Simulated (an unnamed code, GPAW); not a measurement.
# H2 in line between two Sn chains: relaxation, then transmission at several levels, part 2 of 4

Wanted: T(E) of H2 in line between two Sn chains at a relaxed geometry in two programs, beside the unrelaxed structure.

GPAW 26.7.0 and the unnamed code; unnamed-code plane waves; relaxation of the junction with the lead ends held; PAW set soft_1 (the session's first sound run).

So far. Step 2 (Relaxation): The relaxation lowered the energy of the cell by 4.70 eV.

### 3. Plane-wave reference (PBE)

A plane-wave run comes first: its basis does not favour the atoms, so it serves as the reference for the orbital bases.

This step: unnamed-code plane waves; Landauer transmission by layers, zero bias; PAW set soft_1 (unnamed code).

input.yaml reads:

```yaml
crystal:
  lattice:
    - [9.0, 0.0, 0.0]
    - [0.0, 9.0, 0.0]
    - [0.0, 0.0, 34.3268]
  atoms:
    - { symbol: Sn, position: [0.5, 0.5, 0.040056166] }
    - { symbol: Sn, position: [0.5, 0.5, 0.1201684981] }
    - { symbol: Sn, position: [0.5, 0.5, 0.2002808301] }
    - { symbol: Sn, position: [0.5, 0.5, 0.2803931622] }
    - { symbol: Sn, position: [0.6686838543, 0.5093853105, 0.3487864111] }
    - { symbol: Sn, position: [0.3319276652, 0.5089584783, 0.3488545615] }
    - { symbol: H, position: [0.4959243063, 0.4842173855, 0.4826798348] }
    - { symbol: H, position: [0.5279286425, 0.5110133213, 0.5016258876] }
    - { symbol: Sn, position: [0.487440497, 0.6650632869, 0.6507566655] }
    - { symbol: Sn, position: [0.4870428336, 0.3282658397, 0.6517079547] }
    - { symbol: Sn, position: [0.5, 0.5, 0.7196068378] }
    - { symbol: Sn, position: [0.5, 0.5, 0.7997191699] }
    - { symbol: Sn, position: [0.5, 0.5, 0.8798315019] }
    - { symbol: Sn, position: [0.5, 0.5, 0.959943834] }
kpoints:
  mp_grid: { grid: [1, 1, 3] }
hamiltonian:
  xc: pbe
  pseudopotentials: { kind: paw, paw: { folder: soft_1 } }
scf:
  occupations: { method: fermi_dirac, width: 0.1 }
output:
  transmission:
    leads: [[0, 1]]
    e_range: [-2, 2]
    de: 0.025
    kmesh: [1, 1]
    reduced_basis: true
  write_potential: true
  write_density: true
  volumetric_format: npy
  elf: true
```

The run is started by

```console
$ dft run input.yaml --threads 4 --pin off --max-ram 8192MiB --backend cpu --events-out ev --progress --plain --runs-dir out
```

Numbers of over 12 decimals in the logs are rounded to 6 here.

The log of the run:

```text
[...]
Crystal: 14 atoms, lattice volume = 2780.471 Å³
Basis set: ecut = 420 eV, 54311 PW (Γ)
Bands: 102, of which v1, the nominal top of the filled ones, is band 85 counted from 1 (84 counted from 0)
Symmetry: 1 space group operations
[...]
k-points: 2 of 3 (time reversal used)
[...]
SCF iter   1: F=—  HF=-72310.611758 eV  |F-HF|=—  |Δ(HF+E_count)|=         —  Δρ=1.09e-2  dr2=5.89e0  ethr=3.10e-3  ⟨swp⟩=6.5  Hψ=752  notcnv=0
[...]
SCF iter  10: F=-72308.974084 eV  HF=-72308.974084 eV  |F-HF|=1.14e-9  |Δ(HF+E_count)|=   2.65e-8  Δρ=5.52e-7  dr2=1.49e-8  ethr=5.88e-11  ⟨swp⟩=5.0  Hψ=480  notcnv=0
SCF 1 converged in 10 iterations: F = -72308.974084 eV  dr2 = 1.49e-8
[...]
transmission: 43 of 258 steps passed
transmission: 86 of 258 steps passed
[...]
transmission: 258 of 258 steps passed
WARN: The output density's exchange-correlation potential varies sharply where the density is thin. Do not read a vacuum level from v_tot or v_xc, or from such a field of the output density. On a cell that repeats whose density bears no net charge and no dipole along the vacuum's axis use v_es (v_loc + v_h of the components); under efield.dipole_correction with no amplitude use v_es + v_field, which holds any externa [...]
SCF converged after 10 iterations
Free energy (F): -72308.974084 eV
[...]
Internal energy: -72308.561133 eV  (E = F + TS)
E sigma→0 (E₀):  -72308.767608 eV
Entropy (-TS):   -0.412951 eV (-29.497 meV/atom)
Fermi energy:    -2.660696 eV
[...]
--- Band table (eV) ---
  k-point 0: bands = [... 81 lower, -3.1170, -2.9222, -2.8695, -2.8688, -2.4578, -2.4366, -2.4352, -1.8320, ... 13 higher]
  k-point 1: bands = [... 81 lower, -3.1170, -2.9213, -2.8694, -2.8688, -2.4599, -2.4367, -2.4356, -1.8318, ... 13 higher]
--- Transmission ---
  basis      : 717 plane waves across, 43 finite elements along
  points     : 1, standing for a mesh of 1 x 1
  filling    : by the input's occupations and mesh, since the crystals that have channels conduct as metals do. If one of these is a semiconductor, that mesh has misplaced its level
  energies   : 161 from -2.000000 to 2.000000 eV about the Fermi level, 0.025000 eV apart; the leads are filled to 0.000000 eV, and channels, transmission and decay are at 0.000000 eV
  crystal 0  : Sn1, at the sites [0, 1], period 2.7500 Å, over 22.00 Å; its Hamiltonian steps by up to 91.4 meV: too much for a lead, lay more layers or, if its atoms are ordered, name the step of that order
    offset         : up to 0.0000 Å between an atom of the period and one for which it stands
    filled         : 57.2 meV over the level at which it is neutral
    channels       : 3.000000e0 a spin
    conductance    : 2.8697e14 S/m² at 300 K; may be off by some 0.0 % by where its bands' edges are placed, 0.0 % from the distance to neutral
  junction   : crystal 0 to crystal 0, 0.70 to 32.27 Å
    transmission   : 4.144563e-5 a spin
    error estimate : 3.183974e-9 a spin from the reduction of the transverse basis, at the most 5.286160e-8 at 1.475000 eV
    conductance    : 4.0995e9 S/m² at 300 K (4.0989e9 on every other energy)
    error estimate : 0.0 % from the energy spacing and 0.0 % from band edges of the leads and from resonances (wavevectors taken as independent; lower de), 0.0 % from the reduction of the transverse basis, 67.3 % from the steps of its leads' Hamiltonians or their offsets (lay more layers), 27.1 % from the distance to neutral
    resistance     : 2.4393e2 Ω µm² beyond half of each lead's own
```

Elapsed: 2.1 min, on 4 threads of Arm Neoverse V2, shared host; peak memory 2.8 GiB.

The column dr2 measures how far the density is from self-consistency, as an energy; F and HF (Harris–Foulkes) agree once it is small.

This step gave:

* lead level: 0 eV from the Fermi level
* transmission at the Fermi level (one spin): 4.14e-5
* open channels of the lead at the Fermi level (one spin): 3
* step of the potential along the lead: 91.4 meV
* offset of the lead: 0 Å
* filling of the lead less its bulk value, in size: 57.2 meV
* conductance: 4.29e-5 G₀

One spin. Table of transmission, zone mean by energy, zero at the Fermi level:

| energy (eV) | transmission, zone mean |
| --- | --- |
| -2.0000 | 4.5e-7 |
| -1.7500 | 5.0e-7 |
| -1.5000 | 5.1e-7 |
| -1.2500 | 4.5e-7 |
| -1.0000 | 2.9e-7 |
| -0.7500 | 4.8e-7 |
| -0.5000 | 2.9e-7 |
| -0.2500 | 1.4e-4 |
| 0.0000 | 4.1e-5 |
| 0.2500 | 2.5e-5 |
| 0.5000 | 2.2e-5 |
| 0.7500 | 2.4e-5 |
| 1.0000 | 2.7e-5 |
| 1.2500 | 3.3e-5 |
| 1.5000 | 4.2e-5 |
| 1.7500 | 5.3e-5 |
| 2.0000 | 6.9e-5 |

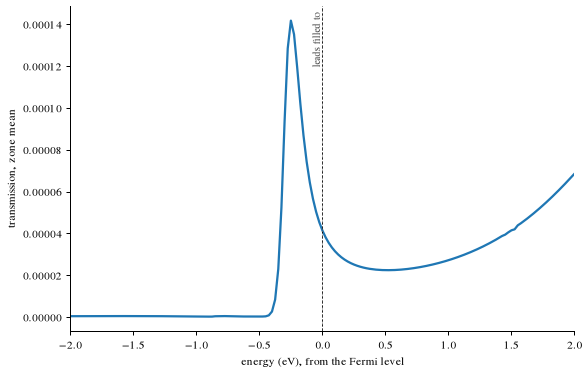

Transmission, zone mean against energy.

One spin. Table of open channels, zone mean by energy, zero at the Fermi level:

| energy (eV) | open channels, zone mean |
| --- | --- |
| -2.000 | 1 |
| -1.500 | 1 |
| -1.000 | 1 |
| -0.500 | 3 |
| 0.000 | 3 |
| 0.500 | 3 |
| 1.000 | 3 |
| 1.500 | 3 |
| 2.000 | 3 |

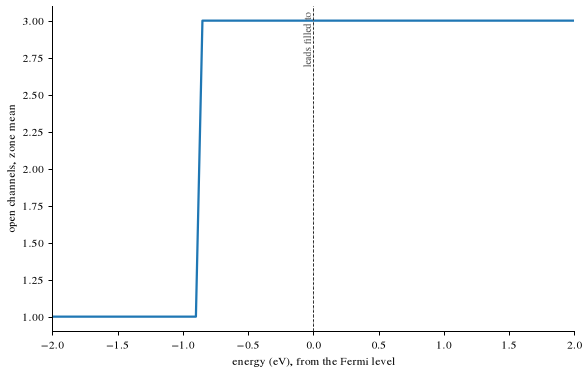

Open channels, zone mean against energy.

Crystal 0, spin -, k parallel (0, 0); distinct values, listed up to 1.5 1/Å. Table of Im kz of the slowest decaying states by energy, zero at the Fermi level:

| energy (eV) | decay 1 (Å⁻¹) | decay 2 (Å⁻¹) | decay 3 (Å⁻¹) | decay 4 (Å⁻¹) |
| --- | --- | --- | --- | --- |
| -2.000 | 0.502 | 0.504 | 1.19 | 1.31 |
| -1.500 | 0.376 | 0.380 | 1.13 | 1.25 |
| -1.000 | 0.167 | 0.176 | 1.07 | 1.20 |
| -0.500 | 1.01 | 1.14 | 1.23 | 1.24 |
| 0.000 | 0.939 | 1.08 | 1.18 | 1.18 |
| 0.500 | 0.864 | 1.02 | 1.13 | 1.13 |
| 1.000 | 0.783 | 0.953 | 1.07 | 1.08 |
| 1.500 | 0.692 | 0.880 | 1.00 | 1.02 |
| 2.000 | 0.587 | 0.801 | 0.932 | 0.956 |

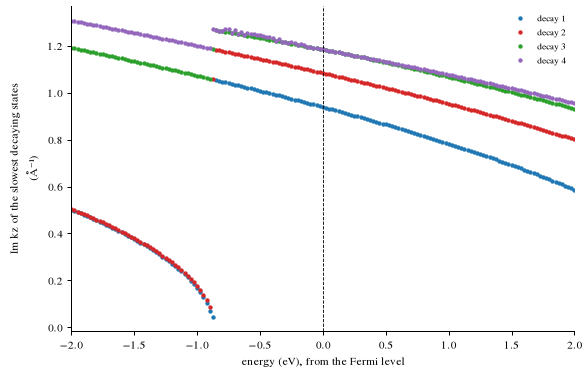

Im kz of the slowest decaying states against energy.

Crystal 0, spin -, k parallel (0, 0). Table of Re kz of states that move upwards by energy, zero at the Fermi level:

| energy (eV) | channel 1 (Å⁻¹) | channel 2 (Å⁻¹) | channel 3 (Å⁻¹) |
| --- | --- | --- | --- |
| -2.000 | -1.05 | - | - |
| -1.500 | -1.00 | - | - |
| -1.000 | -0.958 | - | - |
| -0.500 | -0.915 | 0.292 | 0.297 |
| 0.000 | -0.873 | 0.453 | 0.456 |
| 0.500 | -0.832 | 0.573 | 0.576 |
| 1.000 | -0.793 | 0.675 | 0.678 |
| 1.500 | -0.754 | 0.768 | 0.771 |
| 2.000 | -0.716 | 0.856 | 0.859 |

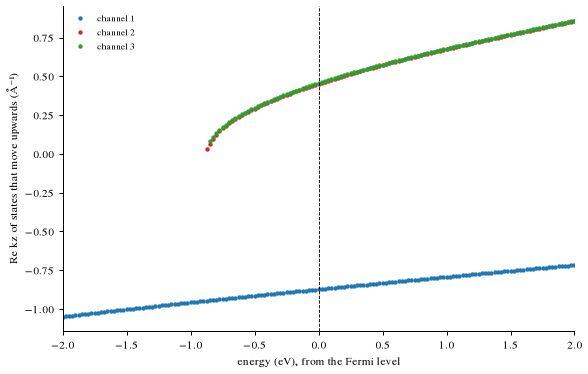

Re kz of states that move upwards against energy.

The electrostatic potential energy of an electron (with the applied field's), less the Fermi level, planar mean oscillates, so the rows of the table below give means over windows of 2.5 Å about each position, cut where the curve ends. Its first 14 maxima inside the range that stand out by 2 % of the span (Å: eV): 1.4: 3.04, 2.7: 4.14, 4.1: 3.08, 5.4: 4.11, 6.9: 2.99, 8.3: 4.14, 9.6: 3.20, 10.7: 3.64, 12.0: 1.72, 15.2: 4.31, 18.9: 4.31, 22.3: 1.72, 23.6: 3.64, 24.7: 3.20. Its first 14 minima: 1.0: 2.97, 1.7: 2.98, 3.7: 3.02, 4.4: 3.01, 6.6: 2.93, 7.2: 2.93, 9.3: 3.12, 10.0: 3.11, 11.6: 1.57, 12.3: 1.56, 16.6: 4.03, 22.0: 1.56, 22.7: 1.56, 24.3: 3.10.

Table of electrostatic potential energy of an electron (with the applied field's), less the Fermi level, planar mean by z; means over each step:

| z (Å) | electrostatic potential energy of an electron (with the applied field's), less the Fermi level, planar mean (eV) |
| --- | --- |
| 0.0 | 3.46 |
| 2.5 | 3.50 |
| 5.0 | 3.49 |
| 7.5 | 3.42 |
| 10.0 | 3.25 |
| 12.5 | 2.51 |
| 15.0 | 4.28 |
| 17.5 | 4.18 |
| 20.0 | 4.19 |
| 22.5 | 2.31 |
| 25.0 | 3.47 |
| 27.5 | 3.34 |
| 30.0 | 3.41 |
| 32.5 | 3.41 |

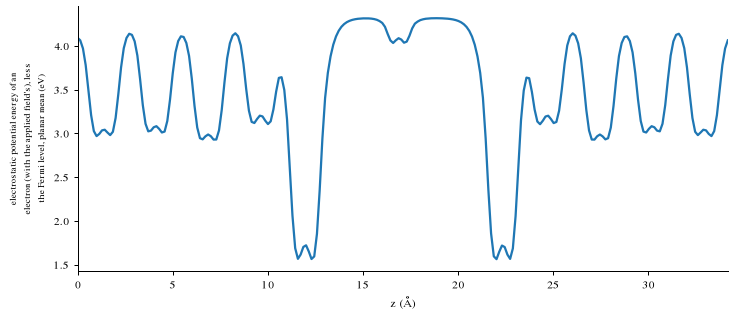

Electrostatic potential energy of an electron (with the applied field's), less the Fermi level, planar mean, plotted against z.

The valence density, planar mean oscillates, so the rows of the table below give means over windows of 2.72 Å about each position, cut where the curve ends. Its maxima inside the range that stand out by 2 % of the span (Å: e/Å³): 1.4: 0.153, 4.1: 0.155, 6.9: 0.154, 9.6: 0.156, 12.0: 0.310, 16.9: 0.0188, 22.3: 0.309, 24.7: 0.156, 27.5: 0.154, 30.2: 0.155, 32.9: 0.153. Its minima: 2.7: 0.0161, 5.4: 0.0164, 8.3: 0.0162, 10.6: 0.0339, 15.0: 3.3e-4, 19.0: 1.5e-4, 23.7: 0.0340, 26.0: 0.0162, 28.9: 0.0164, 31.6: 0.0161.

The valence density, planar mean by z; means over each step:

| z (Å) | valence density, planar mean (e/Å³) |
| --- | --- |
| 1.36 | 0.0633 |
| 4.08 | 0.0635 |
| 6.80 | 0.0631 |
| 9.52 | 0.0675 |
| 12.24 | 0.123 |
| 14.96 | 0.00225 |
| 17.68 | 0.00793 |
| 20.40 | 0.0143 |
| 23.12 | 0.133 |
| 25.84 | 0.0624 |
| 28.56 | 0.0621 |
| 31.28 | 0.0624 |
| 34.00 | 0.0823 |

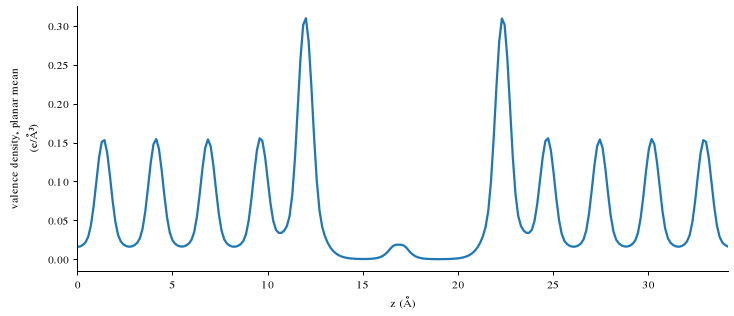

Valence density, planar mean against z.

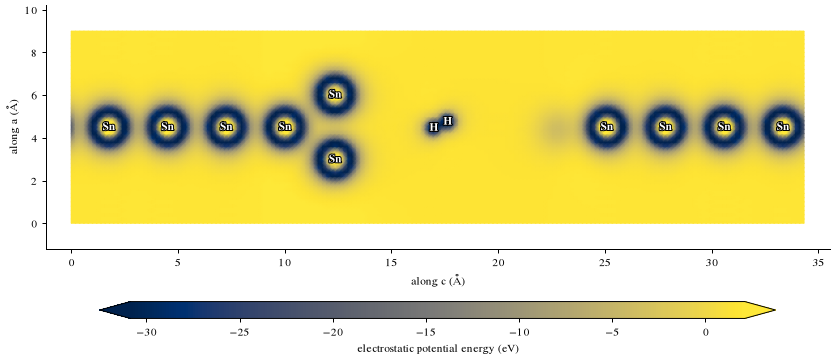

Electrostatic potential energy in the ca plane at fractional y = 0.500, with atoms of Sn and H within 0.2 Å of it. With pseudopotentials it is smooth inside the atoms' cores, unlike the true potential.

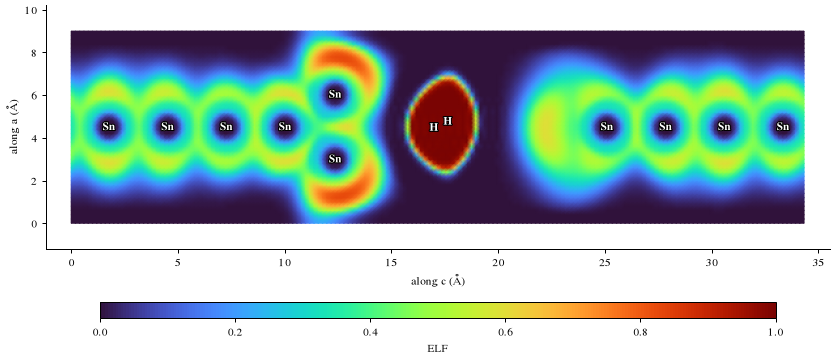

ELF in the ca plane at fractional y = 0.500, with atoms of Sn and H within 0.2 Å of it. It is the smooth field of the valence electrons, not physical close to the nuclei.

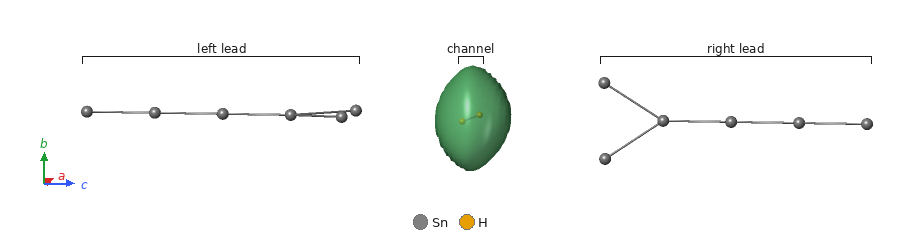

Surface of ELF = 0.85.

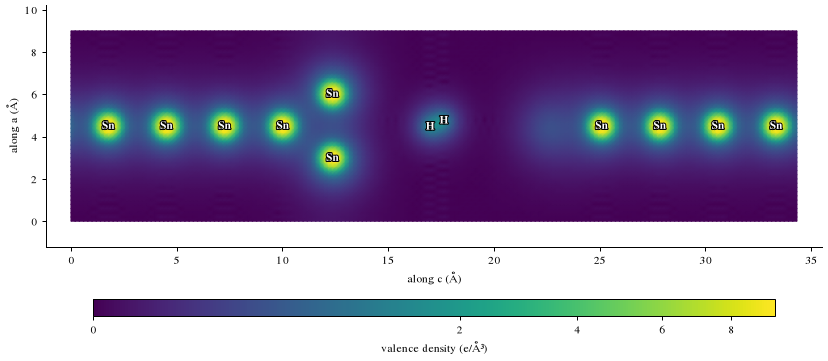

Valence density in the ca plane at fractional y = 0.500, with atoms of Sn and H within 0.2 Å of it. It is the smooth field of the valence electrons, not physical close to the nuclei. The colour scale is stretched toward low values.

The largest of the program's own error estimates on the conductance is 67 %. T at the Fermi level is 4.1e-5; the potential still steps by 91.4 meV from one lead period to the next, more than the program accepts for a lead, so the cell is too short for a firm reference, and the program's own error estimates apply.

(Continued in part 3 of 4.)

[Logs are printed without paths, hosts, clocks, repeated set-up lines and the standing remarks that a program may print on its own settings, such as how far it seeks lower states.]

[Hosts, paths, dates, database ids (printed as entryN), source tags and the programs' standing remarks are cut or masked in the printed files.]
